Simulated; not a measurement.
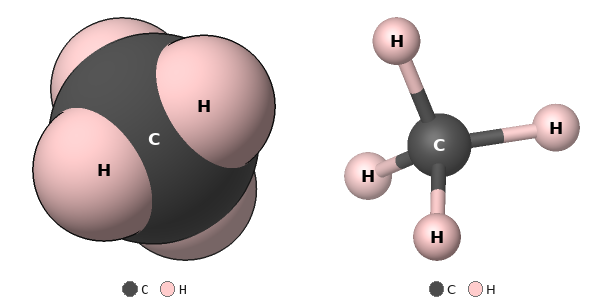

Both panels show the same species.

The geometry was computed by an optimisation with PBE0-D4/def2-TZVP.

Describe the molecule.

The molecule is CH₄. This geometry has Td symmetry. Coordination: 1 C tetrahedral.

More results for the same structure follow; atom numbers are the same in all pictures, views and colours differ.

Vibrations

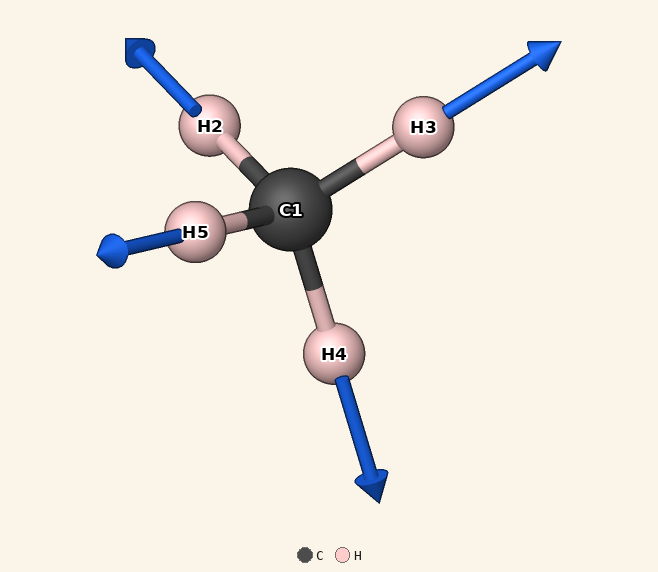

The arrows show one normal mode. Harmonic vibrations computed with RKS PBE0-D4/def2-TZVP at a stationary point of the same level.

What kind of motion is it?

Mostly in-phase stretching of 4 C–H bonds.

At what wavenumber does it lie?

3047 cm⁻¹; it is mode 6 of 9 counted from the lowest.

Charges

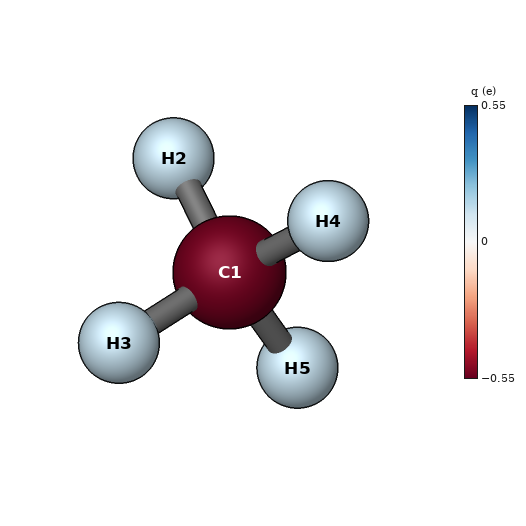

Atoms are coloured by their Mulliken charges. Properties computed with RKS PBE0-D4/def2-TZVP.

List the Mulliken charges.

```
atom  value (e)
  C1      −0.53
  H2       0.13
  H3       0.13
  H4       0.13
  H5       0.13
```

Thermal motion

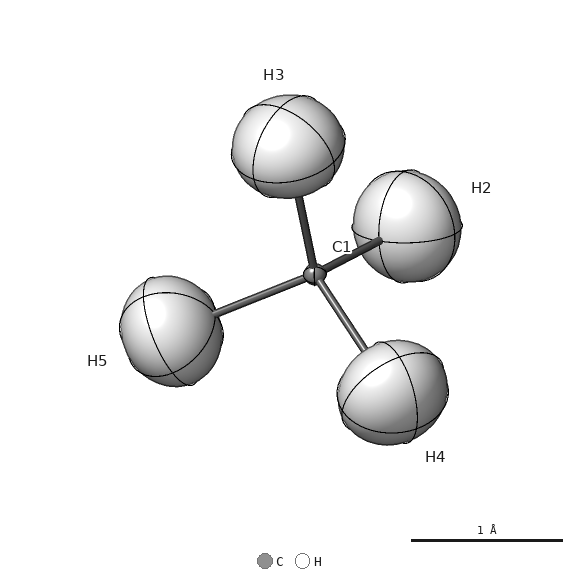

Displacement ellipsoids at the 50 % level, enlarged 3 times, from the internal vibrations of the free molecule (harmonic, no overall translation or rotation; no half-axis is drawn under 0.075 Å). Vibrations computed with RKS PBE0-D4/def2-TZVP. Temperature: 400 K.

Which atom has the largest mean-square displacement?

H2, H3, H4, H5, with U_eq = 0.0062 Å².

Give the displacement parameters, one line for each set of equivalent atoms.

```json
{"atom": "C1", "U_eq (Å²)": "0.00021", "rms amplitudes (Å)": "0.015, 0.015, 0.015"}
{"atom": "H2, H3, H4, H5", "U_eq (Å²)": "0.0062", "rms amplitudes (Å)": "0.071, 0.082, 0.082"}
```

Mulliken values depend strongly on the basis set and can even reverse the polarity of a bond.

Wall-clock times with 5 atoms in the input: PBE0-D4/def2-TZVP relaxation, 0.75 s; PBE0-D4/def2-TZVP vibrational analysis, 3.6 s. They ran on 4 threads (processor not recorded). This isn't a like-for-like benchmark. The program was a development build.
